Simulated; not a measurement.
# Honeycomb AlP monolayer: how its atoms lie

Honeycomb AlP monolayer; a = 3.927 Å in the plane. This is the relaxed structure, by PBE with D3(BJ) dispersion.

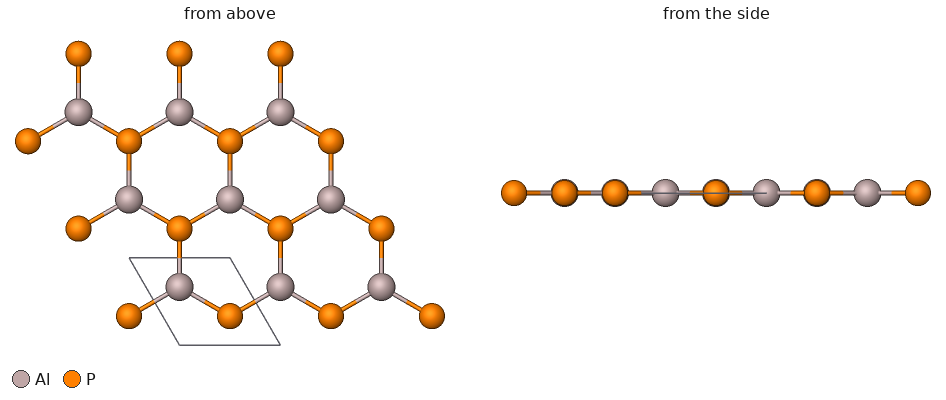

All atoms lie in one plane. Each Al has three P neighbours, 2.27 Å away, in a flat triangle.

Run time: 13 s on 4 threads of Arm Neoverse V1, shared host (cell relaxation, PBE-D3(BJ), AlP, 2 atoms, k-mesh 12×12×1, cutoff 420 eV).
